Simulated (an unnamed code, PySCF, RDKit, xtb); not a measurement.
# Isomers of C2H9AlO2Si, a sample narrowed down

Which of a sample of isomers of C2H9AlO2Si is the most stable in the gas at 298.15 K, and what are its properties? The sample is small against all isomers, and the most stable one of this formula need not be in it.

The funnel: GFN2-xTB relaxations, single points with a density functional, relaxations at PBE0-D3(BJ)/def2-SVP, harmonic vibrations (at GFN2-xTB), and a last energy at a higher level. All values are calculated.

1 further run of the same task is left out (set aside as unsound or not needed).

## 1. Candidates

Isomers were taken from a list of plausible structures; this is a sample, not all of them. That gives 5 candidates.

```
label                    SMILES     spin
 c033      CO[SiH2]O[CH2][AlH2]  singlet
 c126  C[O][Al]([CH3])[O][SiH3]  singlet
 c204       CC[O][AlH][O][SiH3]  singlet
 c410        CCO[SiH2][O][AlH2]  singlet
 c455       C[O][AlH][O]C[SiH3]  singlet
```

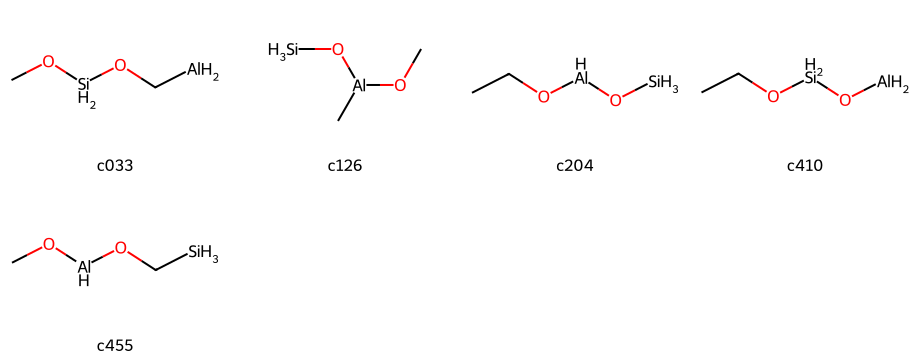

Structural formulas of the candidates.

Candidates are built by distance geometry, with a force field where one applies, in up to four conformers (letters a to d).

## 2. Search with GFN2-xTB

All 14 starts are relaxed the same way. One of them, c410a (taken from a list of plausible isomers, embedded by distance geometry and UFF), in full:

start.xyz

```xyz
15
c410a
C     -0.275671     3.306240     1.801299
C     -0.452722     1.826857     1.775934
Al     0.467792    -0.580049    -1.482258
O      0.798044     1.195113     1.432373
O     -0.452518    -0.939666     0.068125
Si     0.569380    -0.526388     1.410978
H      0.449749     3.583294     2.527444
H      0.108411     3.666269     0.771434
H     -1.250403     3.770501     1.990063
H     -1.205139     1.585862     0.997550
H     -0.826837     1.439163     2.769581
H     -0.005618    -0.955288     2.658051
H      1.889876    -1.194173     1.293835
H      1.411209    -1.713475    -2.104764
H      0.346342     0.870307    -2.082991
```

Command:

```
$ xtb start.xyz --gfn 2 --opt
```

Standard output, cut to the lines that bear on the results:

```text
* xtb version 6.7.1
[...]
          :  # basis functions                  45          :
[...]
          :  # electrons                        36          :
[...]
          :  Hamiltonian                  GFN2-xTB          :
[...]
          :  net charge                          0          :
          :  unpaired electrons                  0          :
[...]
   *** convergence criteria satisfied after 13 iterations ***
[...]
   *** GEOMETRY OPTIMIZATION CONVERGED AFTER 36 ITERATIONS ***
[...]
   *** convergence criteria satisfied after 3 iterations ***
[...]
         ::                     SUMMARY                     ::
         :::::::::::::::::::::::::::::::::::::::::::::::::::::
         :: total energy             -19.986404753343 Eh    ::
         :: gradient norm              0.000800801675 Eh/a0 ::
         :: HOMO-LUMO gap              5.025920179626 eV    ::
         ::.................................................::
         :: SCC energy               -20.166525875947 Eh    ::
         :: -> isotropic ES            0.083363585520 Eh    ::
         :: -> anisotropic ES          0.006942485395 Eh    ::
         :: -> anisotropic XC         -0.007166444463 Eh    ::
         :: -> dispersion             -0.009329219578 Eh    ::
         :: repulsion energy           0.180121122604 Eh    ::
         :: add. restraining           0.000000000000 Eh    ::
         :: total charge               0.000000000000 e     ::
         :::::::::::::::::::::::::::::::::::::::::::::::::::::
[...]
        18        2.0000           -0.4041649             -10.9979 (HOMO)
        19                         -0.2194657              -5.9720 (LUMO)
[...]
          | TOTAL ENERGY              -19.986404753343 Eh   |
          | GRADIENT NORM               0.000800801675 Eh/α |
          | HOMO-LUMO GAP               5.025920179626 eV   |
           -------------------------------------------------
[...]
```

## 3. The minima found

14 of the 14 relaxations converged; 4 ended on a minimum already found. 10 distinct structures remain:

```
label  start                      SMILES after     spin  energy (kcal/mol)           note
c204b  drawn               CC[O][AlH][O][SiH3]  singlet                0.0               
c204a  drawn               CC[O][AlH][O][SiH3]  singlet                0.0               
c410a  drawn                CCO[SiH2][O][AlH2]  singlet                6.9               
c410b  drawn                CCO[SiH2][O][AlH2]  singlet                7.5               
c126b  drawn          C[O][Al]([CH3])[O][SiH3]  singlet               19.3               
c455b  drawn               C[O][AlH][O]C[SiH3]  singlet               49.3               
c455c  drawn               C[O][AlH][O]C[SiH3]  singlet               49.3               
c455a  drawn               C[O][AlH][O]C[SiH3]  singlet               49.5               
c033d  drawn  [CH3][O][SiH2][O]1[CH2][AlH2]1 ‡  singlet               58.7  bonds changed
c033a  drawn  [CH3][O][SiH2][O]1[CH2][AlH2]1 ‡  singlet               60.1  bonds changed
```

‡ marks the bonded skeleton alone, with all bonds drawn single: no Lewis structure was assigned that passes a check against the bond lengths.

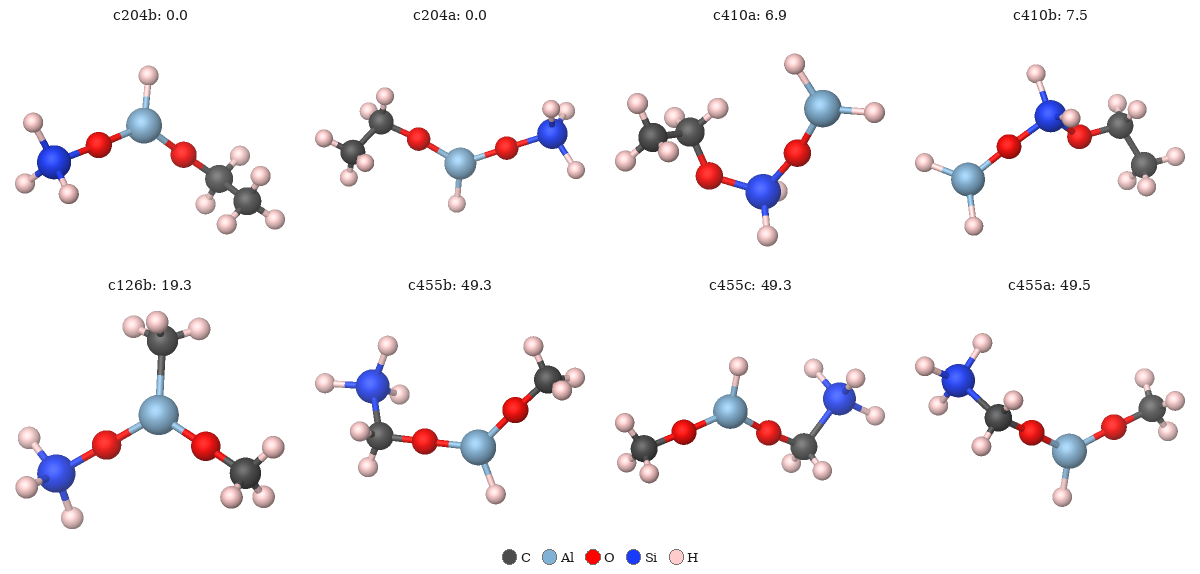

The 8 lowest minima that did not fall apart, with their GFN2-xTB energies in kcal/mol.

## 4. Second filter: single points

A choice of the minima (the low ones first, few conformers of a pattern, up to a cap) and the lowest that fell apart get a single point at r2SCAN-D4/def2-SVP on the tight-binding geometry, and one at HF/STO-3G for comparison. The lowest singlets are also tried as triplets at the same geometry (label ending in t). The first, c204b:

input.yaml

```yaml
crystal:
  periodic: [false, false, false]
  atoms:
    - symbol: C
      position_ang: [2.204862, 2.443091, 0.252020]
    - symbol: C
      position_ang: [1.342454, 1.643246, -0.716009]
    - symbol: Al
      position_ang: [-1.147026, 0.651020, 0.720077]
    - symbol: O
      position_ang: [0.199396, 1.145260, -0.082575]
    - symbol: O
      position_ang: [-1.257263, -0.523237, 1.911838]
    - symbol: Si
      position_ang: [-1.418458, -1.665802, 3.066125]
    - symbol: H
      position_ang: [3.081318, 2.830596, -0.261096]
    - symbol: H
      position_ang: [1.631101, 3.274077, 0.656590]
    - symbol: H
      position_ang: [2.522191, 1.807681, 1.075759]
    - symbol: H
      position_ang: [1.029422, 2.282561, -1.550382]
    - symbol: H
      position_ang: [1.918973, 0.802775, -1.120761]
    - symbol: H
      position_ang: [-2.433393, 1.312768, 0.323744]
    - symbol: H
      position_ang: [-1.121491, -2.956451, 2.441495]
    - symbol: H
      position_ang: [-2.802063, -1.596081, 3.538734]
    - symbol: H
      position_ang: [-0.464720, -1.342863, 4.129481]
basis:
  gaussian:
    orbitals: def2-SVP
hamiltonian:
  xc: {name: r2SCAN}
  dispersion: d4
scf:
  lower_state_search: off
```

Command:

```
$ dft run input.yaml --threads 4 --pin off --max-ram 7830MiB --events-out events.jsonl --progress --plain --runs-dir runs
```

Standard output, cut to the lines that bear on the results:

```text
Warning: RAYON_NUM_THREADS=4 ignored (pool sized by the plan → 4); use --threads N
Functional definition: r2SCAN
  name "r2SCAN"
[...]
1513 factors; their error is unknown
[...]
mean field -20778.52558886 eV, -763.5967312001 hartree, gradient 7.5e-6 eV, S^2 0.000000; 0 other end points of the search recorded, 0 dependent functions left out
reference -20778.52560377 eV, -763.5967317480 hartree; 32, 32 occupied and 105, 105 virtual orbitals, 1513 factors
Total energy: -20778.60062114 eV, -763.5994885857 hartree
Checks for a lower state left out: stability, starts, cluster_reference, orbital_swaps, neighbouring_geometries, increment
```

It took 1.7 s on 4 threads of Arm Neoverse V1, shared host; peak memory 0.17 GiB.

Relative energies in kcal/mol, each column from its lowest structure that stays in one piece:

```
 label                    SMILES     spin  GFN2-xTB  HF/STO-3G  r2SCAN-D4/def2-SVP
 c126b  C[O][Al]([CH3])[O][SiH3]  singlet      19.3        0.0                 0.0
 c204a       CC[O][AlH][O][SiH3]  singlet       0.0       11.1                 8.1
 c204b       CC[O][AlH][O][SiH3]  singlet       0.0       11.5                 8.1
 c410a        CCO[SiH2][O][AlH2]  singlet       6.9       16.2                17.5
 c410b        CCO[SiH2][O][AlH2]  singlet       7.5       14.9                17.7
c126bt  C[O][Al]([CH3])[O][SiH3]  triplet         –          –               139.4
c204at       CC[O][AlH][O][SiH3]  triplet         –          –               147.9
```

(Part 1 of 4 ends here.)
